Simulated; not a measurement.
# ZnO4: testing the lowest cell of a search

Aim: test the lowest cell that a structure search found for ZnO4, compute its properties.

Method: DFT PBE, scalar-relativistic, plane waves, PAW, unless a step names another level.

7 further runs of the same task are left out: 6 that didn't finish, 1 set aside as unsound or not needed.

## Step 1: The structure to begin with

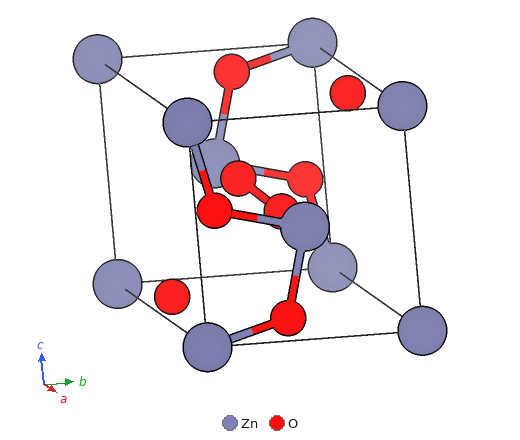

Start, viewed slightly off an axis; zinc blue, oxygen red. Atoms on the faces are drawn again on the opposite ones.

Structure file:

```
Zn O
1.0
     6.13435    0.00000    0.00464
     0.00000    4.84293    0.00000
    -1.37269    0.00000    4.63146
Zn O
2 8
Direct
  0.00000 0.50000 0.50000
  0.00000 0.00000 0.00000
  0.03262 0.89770 0.40884
  0.96738 0.10230 0.59116
  0.96738 0.39770 0.09116
  0.03262 0.60230 0.90884
  0.44742 0.07270 0.06381
  0.55258 0.92730 0.93619
  0.55258 0.57270 0.43619
  0.44742 0.42730 0.56381
```

It came out lowest among 21 distinct ends of the trial cells. At a tolerance of 0.05 Å it has space group P2_1/c (No. 14). Site moments: 0.0 0.0 0.0 0.0 0.0 0.0 0.5 0.5 0.5 0.5 μB.

## Step 2: A stricter relaxation, on the response runs' mesh and smearing

input.yaml reads:

```yaml
crystal:
  lattice:
    - [6.1343460671, 0.0, 0.0046437375]
    - [0.0, 4.8429254587, 0.0]
    - [-1.3726869786, 0.0, 4.6314628836]
  atoms:
    - { symbol: Zn, position: [0.0, 0.5, 0.5] }
    - { symbol: Zn, position: [0.0, 1.0, 1.0] }
    - { symbol: O, position: [0.0326159795, 0.8977049524, 0.4088358251] }
    - { symbol: O, position: [0.9673840205, 0.1022950476, 0.5911641749] }
    - { symbol: O, position: [0.9673840205, 0.3977049524, 0.0911641749] }
    - { symbol: O, position: [0.0326159795, 0.6022950476, 0.9088358251] }
    - { symbol: O, position: [0.447421204, 0.0726994019, 0.0638123874], spin: 0.57 }
    - { symbol: O, position: [0.552578796, 0.9273005981, 0.9361876126], spin: 0.57 }
    - { symbol: O, position: [0.552578796, 0.5726994019, 0.4361876126], spin: 0.57 }
    - { symbol: O, position: [0.447421204, 0.4273005981, 0.5638123874], spin: 0.57 }
basis:
  ecutwfc: 420
kpoints:
  mp_grid: { grid: [6, 6, 8] }
hamiltonian:
  xc: pbe
scf:
  occupations: { method: gaussian, width: 0.1 }
output:
  forces: true
  stress: true
  eigenvalues: true
  populations: true
  write_density: true
  write_potential: true
  elf: true
  volumetric_format: npy
magnetization:
  spin_polarized: true
relax:
  adjacent_minimum: "off"
  f_tol: 0.001
  max_steps: 60
  cell: { stress_tol: 0.01 }
```

The run is started by

```console
$ dft run input.yaml --threads 3 --pin off --max-ram 7680MiB --backend cpu --events-out ev --progress --plain --runs-dir out
```

Log:

```text
Warning: RAYON_NUM_THREADS=4 ignored (pool sized by the plan → 3); use --threads N
Engine: dft, x86_64-unknown-linux-gnu
Pseudopotentials: kind: paw
Pseudopotential: Zn, paw, valence charge 12, recommended cutoff 420 eV (normal), Zn.paw
Pseudopotential: O, paw, valence charge 6, recommended cutoff 420 eV (normal), O.paw
Functional definition: PBE
  parameter kappa = 0.804
  parameter beta = 0.06672455060314922
  exchange = pbe_x(kappa = kappa, mu = beta*pi^2/3)
  correlation = pbe_c(beta = beta)
Crystal: 10 atoms, lattice volume = 137.623 Å³
Basis set: ecut = 420 eV, 2687 PW (Γ), exchange–correlation on 90×72×72 points (8 copies of the dense FFT grid, shifted against one another)
Bands: 48, of which v1, the nominal top of the filled ones, is band 36 counted from 1 (35 counted from 0)
Symmetry: 4 space group operations
Space group: P21/c (ITA 14), of the structure as read, at distance tolerance 5.2e-5 Å
Magnetic group: BNS 14.75 (UNI 82), of the structure as read, at distance tolerance 5.2e-5 Å
k-points: 104 of 288
Non-local potential: Zn, projectors of the file, l = 0: 2, l = 1: 2, l = 2: 3, l = 3: 1
Non-local potential: O, projectors of the file, l = 0: 2, l = 1: 2, l = 2: 1
PAW form: soft (Blöchl's): semilocal exchange-correlation on the pseudo side does not see the compensation charge
PAW one-centre angular grid: Zn, 590 points (default); XC on 64 Gauss nodes
PAW one-centre angular grid: O, 110 points (default); XC on 64 Gauss nodes
Initial density: superposition of atomic densities (chi_scale 0.1, normalization cell, long waves kept (reshape's long-wave potential 0.50 eV rms))
Starting moments: Σ|m| = 2.28 μB on 4 of 10 sites
Initial wavefunctions: pseudopotential atomic-orbital guess
Functional: x = pbe(κ = 0.804, μ = 0.2195149727645171), c = pbe(β = 0.06672455060314922)
SCF iter   1: F=—  HF=-11165.201727 eV  |F-HF|=—  |Δ(HF+E_count)|=         —  Δρ=6.35e-2 (↑6.34e-2 ↓6.35e-2)  dr2=2.05e1  dr2_m=4.38e-1  M=2.600 μB ∫|m|=2.748 μB  β_m=1.00  ethr=3.10e-3  ⟨swp⟩=6.0  Hψ=38553  notcnv=0  defer=182
preconditioner: auto → Kerker (q_TF=auto, 2.449 Å⁻¹)  [metal: Δε(μ)=0.006 eV  Ē_g=14.888 eV  σ=0.100 eV  W_gap=0.03  n_scr=30 (ndim 8)  ℏωp=26.9 eV  f_vac=0.138  D(μ)=6.68/eV (n_scr^D=60)]
spin=Collinear: Kerker preconditioning applied to the charge; magnetization (m = ρ↑ − ρ↓) channel mixes plain (no charge-response kernel on spin).
SCF iter   2: F=—  HF=-11162.800717 eV  |F-HF|=—  |Δ(HF+E_count)|=    2.40e0  Δρ=4.41e-2 (↑4.27e-2 ↓4.41e-2)  dr2=6.31e0  dr2_m=6.07e-1  M=3.998 μB ∫|m|=4.023 μB  β_m=1.00  ethr=3.10e-3  ⟨swp⟩=2.0  Hψ=19771  notcnv=0  defer=1035
preconditioner: auto → Resta (q_TF=auto, 2.449 Å⁻¹)  ε∞=4.4  [insulator: Δε(μ)=0.225 eV  Ē_g=14.644 eV  σ=0.100 eV  W_gap=0.88  n_scr=30 (ndim 8)  ℏωp=26.9 eV  f_vac=0.136  D(μ)=0.09/eV (n_scr^D=0)  ε∞_Penn≈4.4]
spin=Collinear: Resta preconditioning applied to the charge; magnetization (m = ρ↑ − ρ↓) channel mixes plain (no charge-response kernel on spin).
SCF iter   3: F=—  HF=-11161.427034 eV  |F-HF|=—  |Δ(HF+E_count)|=    1.37e0  Δρ=1.66e-2 (↑1.66e-2 ↓1.59e-2)  dr2=2.19e0  dr2_m=1.81e-2  M=4.000 μB ∫|m|=4.056 μB  β_m=1.00  ethr=3.10e-3  ⟨swp⟩=2.7  Hψ=20457  notcnv=0  defer=1138
SCF iter   4: F=—  HF=-11160.907967 eV  |F-HF|=—  |Δ(HF+E_count)|=   5.19e-1  Δρ=8.78e-3 (↑8.78e-3 ↓8.53e-3)  dr2=7.30e-1  dr2_m=2.74e-3  M=3.984 μB ∫|m|=4.049 μB  β_m=1.00  ethr=3.04e-3  ⟨swp⟩=2.0  Hψ=12947  notcnv=0  defer=1206
SCF iter   5: F=—  HF=-11160.803160 eV  |F-HF|=—  |Δ(HF+E_count)|=   1.05e-1  Δρ=1.14e-2 (↑4.47e-3 ↓1.14e-2)  dr2=2.49e-1  dr2_m=4.00e-2  M=3.709 μB ∫|m|=3.785 μB  β_m=0.30  ethr=1.01e-3  ⟨swp⟩=2.6  Hψ=18052  notcnv=0  defer=1139
SCF iter   6: F=—  HF=-11160.833540 eV  |F-HF|=—  |Δ(HF+E_count)|=   3.04e-2  Δρ=3.37e-3 (↑3.37e-3 ↓2.69e-3)  dr2=6.34e-2  dr2_m=9.33e-4  M=3.881 μB ∫|m|=3.953 μB  β_m=1.00  ethr=3.46e-4  ⟨swp⟩=2.1  Hψ=11182  notcnv=0  defer=1096
SCF iter   7: F=—  HF=-11160.852730 eV  |F-HF|=—  |Δ(HF+E_count)|=   1.92e-2  Δρ=3.40e-3 (↑2.07e-3 ↓3.40e-3)  dr2=2.14e-2  dr2_m=3.34e-3  M=3.804 μB ∫|m|=3.880 μB  β_m=0.30  ethr=8.81e-5  ⟨swp⟩=1.5  Hψ=11535  notcnv=0  defer=1002
SCF iter   8: F=—  HF=-11160.863944 eV  |F-HF|=—  |Δ(HF+E_count)|=   1.12e-2  Δρ=1.20e-3 (↑1.20e-3 ↓7.76e-4)  dr2=3.26e-3  dr2_m=3.24e-4  M=3.843 μB ∫|m|=3.919 μB  β_m=1.00  ethr=2.97e-5  ⟨swp⟩=2.3  Hψ=16869  notcnv=0  defer=1002
SCF iter   9: F=—  HF=-11160.870446 eV  |F-HF|=—  |Δ(HF+E_count)|=   6.50e-3  Δρ=1.18e-3 (↑5.39e-4 ↓1.18e-3)  dr2=5.10e-3  dr2_m=4.21e-4  M=3.818 μB ∫|m|=3.897 μB  β_m=0.30  ethr=4.53e-6  ⟨swp⟩=2.0  Hψ=14743  notcnv=0  defer=1002
SCF iter  10: F=—  HF=-11160.872938 eV  |F-HF|=—  |Δ(HF+E_count)|=   2.49e-3  Δρ=4.67e-4 (↑4.08e-4 ↓4.67e-4)  dr2=1.01e-3  dr2_m=4.50e-5  M=3.844 μB ∫|m|=3.922 μB  β_m=1.00  ethr=4.53e-6  ⟨swp⟩=2.5  Hψ=13722  notcnv=0  defer=1002
SCF iter  11: F=—  HF=-11160.874028 eV  |F-HF|=—  |Δ(HF+E_count)|=   1.09e-3  Δρ=2.98e-4 (↑2.98e-4 ↓2.41e-4)  dr2=5.19e-4  dr2_m=2.61e-6  M=3.843 μB ∫|m|=3.923 μB  β_m=1.00  ethr=1.40e-6  ⟨swp⟩=1.0  Hψ=8994  notcnv=0  defer=1002
SCF iter  12: F=—  HF=-11160.874663 eV  |F-HF|=—  |Δ(HF+E_count)|=   6.34e-4  Δρ=1.99e-4 (↑9.15e-5 ↓1.99e-4)  dr2=4.53e-5  dr2_m=2.28e-5  M=3.837 μB ∫|m|=3.918 μB  β_m=0.30  ethr=7.21e-7  ⟨swp⟩=1.3  Hψ=9094  notcnv=0  defer=1002
SCF iter  13: F=—  HF=-11160.875003 eV  |F-HF|=—  |Δ(HF+E_count)|=   3.40e-4  Δρ=7.10e-5 (↑7.10e-5 ↓6.00e-5)  dr2=3.88e-6  dr2_m=4.43e-6  M=3.839 μB ∫|m|=3.920 μB  β_m=0.30  ethr=6.29e-8  ⟨swp⟩=2.1  Hψ=14714  notcnv=0  defer=998
SCF iter  14: F=—  HF=-11160.875178 eV  |F-HF|=—  |Δ(HF+E_count)|=   1.75e-4  Δρ=5.88e-5 (↑4.92e-5 ↓5.88e-5)  dr2=8.68e-7  dr2_m=3.25e-6  M=3.839 μB ∫|m|=3.920 μB  β_m=0.30  ethr=5.39e-9  ⟨swp⟩=2.0  Hψ=16637  notcnv=0  defer=998
Mixer restart at iter 14: flushing history
spin-set hold released at iteration 14 (site moments contracting): the magnetisation degrees of freedom join the quasi-Newton model from the next iteration; the mixer history was flushed
SCF iter  15: F=—  HF=-11160.875334 eV  |F-HF|=—  |Δ(HF+E_count)|=   1.56e-4  Δρ=4.35e-5 (↑4.00e-5 ↓4.35e-5)  dr2=5.92e-7  dr2_m=1.95e-6  M=3.840 μB ∫|m|=3.921 μB  β_m=0.65  ethr=1.21e-9  ⟨swp⟩=2.0  Hψ=16709  notcnv=0  defer=991
SCF iter  16: F=—  HF=-11160.875425 eV  |F-HF|=—  |Δ(HF+E_count)|=   9.09e-5  Δρ=4.00e-5 (↑1.72e-5 ↓4.00e-5)  dr2=3.53e-6  dr2_m=4.13e-7  M=3.840 μB ∫|m|=3.922 μB  β_m=0.59  ethr=8.22e-10  ⟨swp⟩=3.1  Hψ=22192  notcnv=0  defer=991
SCF iter  17: F=—  HF=-11160.875425 eV  |F-HF|=—  |Δ(HF+E_count)|=   2.98e-7  Δρ=1.83e-5 (↑1.83e-5 ↓1.55e-5)  dr2=6.61e-7  dr2_m=2.82e-7  M=3.841 μB ∫|m|=3.923 μB  β_m=0.70  ethr=8.22e-10  ⟨swp⟩=2.1  Hψ=16244  notcnv=0  defer=987
SCF iter  18: F=—  HF=-11160.875425 eV  |F-HF|=—  |Δ(HF+E_count)|=   7.93e-8  Δρ=7.50e-6 (↑7.50e-6 ↓7.48e-6)  dr2=8.15e-8  dr2_m=3.89e-8  M=3.841 μB ∫|m|=3.923 μB  β_m=0.62  ethr=1.39e-10  ⟨swp⟩=14.0  Hψ=73130  notcnv=0
iter 19 did not close the SCF: its close was put off until two iterations running show no level that it waits for move by more than its bar (scf_convergence_deferred on its scf_iter line)
SCF iter  19: F=-11160.875425 eV  HF=-11160.875425 eV  |F-HF|=7.40e-10  |Δ(HF+E_count)|=   2.57e-8  Δρ=2.96e-6 (↑2.76e-6 ↓2.96e-6)  dr2=3.35e-9  dr2_m=9.29e-9  M=3.841 μB ∫|m|=3.923 μB  β_m=0.69  ethr=1.13e-10  ⟨swp⟩=7.1  Hψ=53169  notcnv=0
SCF iter  20: F=-11160.875425 eV  HF=-11160.875425 eV  |F-HF|=2.41e-9  |Δ(HF+E_count)|=   5.40e-9  Δρ=1.86e-6 (↑5.70e-7 ↓1.86e-6)  dr2=3.82e-9  dr2_m=1.75e-9  M=3.841 μB ∫|m|=3.923 μB  ethr=4.66e-12  ⟨swp⟩=4.6  Hψ=49863  notcnv=0
SCF 1 converged in 20 iterations: F = -11160.875425 eV  dr2 = 3.82e-9
relax step   1: F+E_penalty+E_count = -11160.87542457 eV  Δ(F+E_penalty+E_count) = +0.000e0 eV  max|allowed force component| = 1.570e-3 eV/Å  Δτ_max = 0.0000 Å  P = +0.017 GPa  Ω = 137.623 Å³  (20 SCF iters, dr2 threshold 1.00e-7 eV, accepted)
[... from here on, the SCF cycles and remarks between the steps are left out ...]
relax step   2: F+E_penalty+E_count = -11160.87616995 eV  Δ(F+E_penalty+E_count) = -7.454e-4 eV  max|allowed force component| = 3.367e-3 eV/Å  Δτ_max = 0.0014 Å  P = +0.018 GPa  Ω = 137.514 Å³  energy of the carried Pulay correction = +5.704e-4 eV  (7 SCF iters, dr2 threshold 1.88e-8 eV, accepted)
relax step   3: F+E_penalty+E_count = -11160.87697440 eV  Δ(F+E_penalty+E_count) = -8.044e-4 eV  max|allowed force component| = 2.413e-3 eV/Å  Δτ_max = 0.0036 Å  P = +0.002 GPa  Ω = 137.380 Å³  energy of the carried Pulay correction = +1.265e-3 eV  (7 SCF iters, dr2 threshold 8.50e-9 eV, accepted)
relax step   4: F+E_penalty+E_count = -11160.87678857 eV  Δ(F+E_penalty+E_count) = +1.858e-4 eV  max|allowed force component| = 2.171e-3 eV/Å  Δτ_max = 0.0014 Å  P = -0.003 GPa  Ω = 137.416 Å³  energy of the carried Pulay correction = +1.078e-3 eV  (8 SCF iters, dr2 threshold 3.64e-10 eV, accepted)
relax step   5: F+E_penalty+E_count = -11160.87675237 eV  Δ(F+E_penalty+E_count) = +3.620e-5 eV  max|allowed force component| = 1.717e-2 eV/Å  Δτ_max = 0.0008 Å  P = +0.035 GPa  Ω = 137.421 Å³  energy of the carried Pulay correction = +1.053e-3 eV  (8 SCF iters, dr2 threshold 2.95e-10 eV, rejected (line search))
relax step   6: F+E_penalty+E_count = -11160.87678099 eV  Δ(F+E_penalty+E_count) = +7.586e-6 eV  max|allowed force component| = 5.435e-4 eV/Å  Δτ_max = 0.0004 Å  P = +0.001 GPa  Ω = 137.418 Å³  energy of the carried Pulay correction = +1.069e-3 eV  (9 SCF iters, accepted)
relax step   7: F+E_penalty+E_count = -11160.87520999 eV  Δ(F+E_penalty+E_count) = +1.571e-3 eV  max|allowed force component| = 4.827e-4 eV/Å  Δτ_max = 0.0000 Å  P = -0.019 GPa  Ω = 137.418 Å³  stress off target by 6.96e-2 GPa  SCF on the basis re-selected at this cell (its energy is not comparable with the rows above)  (9 SCF iters)
relax step   8: F+E_penalty+E_count = -11160.87402970 eV  Δ(F+E_penalty+E_count) = +1.180e-3 eV  max|allowed force component| = 1.728e-3 eV/Å  Δτ_max = 0.0022 Å  P = +0.007 GPa  Ω = 137.579 Å³  energy of the carried Pulay correction = -1.289e-3 eV  (7 SCF iters, dr2 threshold 1.21e-8 eV, accepted)
relax step   9: F+E_penalty+E_count = -11160.87383012 eV  Δ(F+E_penalty+E_count) = +1.996e-4 eV  max|allowed force component| = 2.167e-3 eV/Å  Δτ_max = 0.0001 Å  P = +0.004 GPa  Ω = 137.615 Å³  energy of the carried Pulay correction = -1.492e-3 eV  (7 SCF iters, dr2 threshold 7.28e-10 eV, accepted)
relax step  10: F+E_penalty+E_count = -11160.87336451 eV  Δ(F+E_penalty+E_count) = +4.656e-4 eV  max|allowed force component| = 1.422e-3 eV/Å  Δτ_max = 0.0005 Å  P = -0.001 GPa  Ω = 137.701 Å³  energy of the carried Pulay correction = -1.962e-3 eV  (8 SCF iters, dr2 threshold 3.38e-10 eV, accepted)
relax step  11: F+E_penalty+E_count = -11160.87330037 eV  Δ(F+E_penalty+E_count) = +6.414e-5 eV  max|allowed force component| = 5.173e-4 eV/Å  Δτ_max = 0.0002 Å  P = -0.000 GPa  Ω = 137.713 Å³  energy of the carried Pulay correction = -2.027e-3 eV  (7 SCF iters, dr2 threshold 1.26e-10 eV, accepted)
relax step  12: F+E_penalty+E_count = -11160.87540993 eV  Δ(F+E_penalty+E_count) = -2.110e-3 eV  max|allowed force component| = 4.744e-4 eV/Å  Δτ_max = 0.0000 Å  P = +0.010 GPa  Ω = 137.713 Å³  stress off target by 4.54e-2 GPa  SCF on the basis re-selected at this cell (its energy is not comparable with the rows above)  (10 SCF iters)
relax step  13: F+E_penalty+E_count = -11160.87305422 eV  Δ(F+E_penalty+E_count) = +2.356e-3 eV  max|allowed force component| = 1.040e-3 eV/Å  Δτ_max = 0.0026 Å  P = -0.022 GPa  Ω = 138.104 Å³  energy of the carried Pulay correction = -2.422e-3 eV  (7 SCF iters, dr2 threshold 5.14e-9 eV, accepted)
relax step  14: F+E_penalty+E_count = -11160.87318674 eV  Δ(F+E_penalty+E_count) = -1.325e-4 eV  max|allowed force component| = 2.665e-3 eV/Å  Δτ_max = 0.0006 Å  P = +0.006 GPa  Ω = 138.079 Å³  energy of the carried Pulay correction = -2.294e-3 eV  (6 SCF iters, dr2 threshold 3.59e-9 eV, accepted)
relax step  15: F+E_penalty+E_count = -11160.87323613 eV  Δ(F+E_penalty+E_count) = -4.939e-5 eV  max|allowed force component| = 3.353e-4 eV/Å  Δτ_max = 0.0005 Å  P = +0.003 GPa  Ω = 138.069 Å³  energy of the carried Pulay correction = -2.245e-3 eV  (7 SCF iters, dr2 threshold 4.44e-10 eV, accepted)
relax step  16: F+E_penalty+E_count = -11160.87544869 eV  Δ(F+E_penalty+E_count) = -2.213e-3 eV  max|allowed force component| = 3.258e-4 eV/Å  Δτ_max = 0.0000 Å  P = +0.012 GPa  Ω = 138.069 Å³  stress off target by 3.94e-2 GPa  SCF on the basis re-selected at this cell (its energy is not comparable with the rows above)  (9 SCF iters)
relax step  17: F+E_penalty+E_count = -11160.87411248 eV  Δ(F+E_penalty+E_count) = +1.336e-3 eV  max|allowed force component| = 2.002e-2 eV/Å  Δτ_max = 0.0025 Å  P = -0.031 GPa  Ω = 138.278 Å³  energy of the carried Pulay correction = -1.352e-3 eV  (8 SCF iters, dr2 threshold 3.88e-9 eV, accepted)
relax step  18: F+E_penalty+E_count = -11160.87405247 eV  Δ(F+E_penalty+E_count) = +6.001e-5 eV  max|allowed force component| = 2.222e-3 eV/Å  Δτ_max = 0.0015 Å  P = +0.004 GPa  Ω = 138.293 Å³  energy of the carried Pulay correction = -1.436e-3 eV  (7 SCF iters, dr2 threshold 2.50e-8 eV, accepted)
relax step  19: F+E_penalty+E_count = -11160.87412288 eV  Δ(F+E_penalty+E_count) = -7.041e-5 eV  max|allowed force component| = 2.917e-4 eV/Å  Δτ_max = 0.0001 Å  P = +0.001 GPa  Ω = 138.282 Å³  energy of the carried Pulay correction = -1.366e-3 eV  (6 SCF iters, dr2 threshold 3.09e-10 eV, accepted)
relax step  20: F+E_penalty+E_count = -11160.87552259 eV  Δ(F+E_penalty+E_count) = -1.400e-3 eV  max|allowed force component| = 3.314e-4 eV/Å  Δτ_max = 0.0000 Å  P = +0.017 GPa  Ω = 138.282 Å³  stress off target by 3.75e-2 GPa  SCF on the basis re-selected at this cell (its energy is not comparable with the rows above)  (10 SCF iters)
basis re-selected at this cell: Δ(F+E_penalty+E_count) = -1.400e-3 eV, ΔP = +0.016 GPa vs the last step (what re-selecting the basis moved, of the pressure what is left beyond the Pulay correction that the steps carried, after the strain that the cell walked since its last selection, with what the two solves' SCF thresholds leave and, on support functions, any second-order correction that the steps lacked; it is no measure of the basis error at this ecutwfc). This SCF's stress stands 3.75e-2 GPa from its target on what of the cell is left free (relax.cell.stress_tol is 1.00e-2 GPa) and its largest allowed force component is 3.31e-4 eV/Å (relax.f_tol is 1.00e-3 eV/Å): not within both, so this SCF does not close the relaxation
Crystal: 10 atoms, lattice volume = 138.452 Å³
Basis set: ecut = 420 eV, 2705 PW (Γ), exchange–correlation on 90×72×72 points (8 copies of the dense FFT grid, shifted against one another)
iter 1 solved again at ethr=6.80e-8 eV; its pass at ethr=3.10e-3 eV (dr2=4.90e-5 eV) is discarded
SCF iter   1: F=—  HF=-11160.874477 eV  |F-HF|=—  |Δ(HF+E_count)|=         —  Δρ=2.56e-4 (↑2.56e-4 ↓1.99e-4)  dr2=4.93e-5  dr2_m=1.59e-5  M=3.840 μB ∫|m|=3.922 μB  β_m=0.30  ethr=6.80e-8  ⟨swp⟩=2.0  Hψ=39362  notcnv=0
preconditioner: auto → none  [metal: Δε(μ)=0.013 eV  Ē_g=14.156 eV  σ=0.100 eV  W_gap=0.07  n_scr=30 (ndim 8)  ℏωp=26.8 eV  f_vac=0.194  D(μ)=2.27/eV (n_scr^D=12)]
Step cancelled. What follows is not a result of the run: it is the report of the last solve that finished, which converged after 10 SCF iterations.
Magnetization: 3.8406 μB (37.9203 up, 34.0797 down)
Absolute magnetization: 3.9252 μB (∫|ρ↑−ρ↓|, with the PAW one-centre terms)
Spin contamination: 0.0166 ħ² per cell (⟨S²⟩ above its minimum at these occupations)
Per-site moments (μB) at R_I (Å): [(0.00938260633329232, 0.8207149145565125), (0.009382606333292668, 0.8207149145565128), (0.03376940992111054, 0.6003776419573323), (0.03376940992111061, 0.6003776419573323), (0.03376940992111044, 0.6003776419573311), (0.03376940992111054, 0.6003776419573311), (0.518104506548689, 0.5080128674813427), (0.5181045065486888, 0.5080128674813427), (0.5181045065486904, 0.5080128674813434), (0.5181045065486904, 0.5080128674813434)]
Free energy (F): -11160.875523 eV
Harris-Foulkes:  -11160.875523 eV  (|F-HF|=3.27e-11)
Internal energy: -11160.864207 eV  (E = F + TS)
E sigma→0 (E₀):  -11160.869865 eV
Entropy (-TS):   -0.011316 eV (-1.132 meV/atom)
Fermi energy:    3.586221 eV
--- Per-component energies (eV) ---
  E_band       = -363.709656
  E_kinetic    = 1636.247830
  E_local      = -8012.297127  (includes V_loc(G=0)·N_el)
  E_nonlocal   = 1627.296265
  E_hartree    = 3155.122140
  E_xc         = -849.599035
  E_vxc        = -836.863938  (∫ρ·V_xc dr)
  E_paw        = -4924.131991  (= ΣΔE_a)
  E_vpaw       = -1088.355187  (= ΣTr[D̂ρ^β])
  E_aug_tail   = 0.018228  (compensation charges beyond the density's cutoff)
  E_ewald      = -3793.520516
  E_smearing   = -0.011316  (= −TS)
  E_closure    = -0.000000  (closes the sum)
  Σ components = -11160.875523   (vs F -11160.875523, Δ=0.00e0)
--- Forces (eV/Å), atoms counted from 1 ---
  atom   1  Zn    -0.00000000     0.00000000     0.00000000
  atom   2  Zn     0.00000000     0.00000000     0.00000000
  atom   3  O     -0.00007786     0.00020715     0.00033141
  atom   4  O      0.00007786    -0.00020715    -0.00033141
  atom   5  O      0.00007786     0.00020715    -0.00033141
  atom   6  O     -0.00007786    -0.00020715     0.00033141
  atom   7  O     -0.00020454     0.00007139     0.00007013
  atom   8  O      0.00020454    -0.00007139    -0.00007013
  atom   9  O      0.00020454     0.00007139    -0.00007013
  atom  10  O     -0.00020454    -0.00007139     0.00007013
  max |Σ_I F_I| component: 0.00e0 eV/Å
--- Stress (GPa, compression-positive) ---
        0.020486      -0.000000       0.015848
       -0.000000       0.006745      -0.000000
        0.015849      -0.000000       0.022675
  P = ⅓ Tr σ = 0.0166 GPa (0.166 kbar)
--- Band table (eV; the first three rows and the last of 208) ---
  k-point 0 ↑: bands = ["-23.5970", "-23.4757", "-18.8598", "-18.3464", "-12.3487", "-12.3033", "-11.9399", "-11.8983", "-5.1240", "-4.9348", "-4.7924", "-4.6237", "-4.6058", "-4.4985", "-4.3057", "-4.1899", "-3.3775", "-3.0850", "-2.7401", "-2.7343", "-2.6321", "-2.6104", "-2.5419", "-2.5410", "-2.3981", "-2.3106", "-2.1858", "-1.5319", "-0.9015", "-0.8152", "-0.3628", "1.4993", "1.6544", "1.9797", "2.2855", "2.8016", "2.9973", "3.8580", "6.9387", "7.0844", "7.3010", "9.5976", "10.1338", "10.5511", "11.5875", "12.3924", "12.4509", "13.3264"]
[... 3 lines left out ...]
End of that report.
Error: SIGTERM received: cancelled by the caller after 1 completed SCF iterations
```

Wall time 22 min (3 threads of Intel Xeon at 2.50GHz (Skylake/Cascade Lake), shared host).

The run hit its time limit, so its numbers aren't used.

(Part 1 of 4 ends here.)
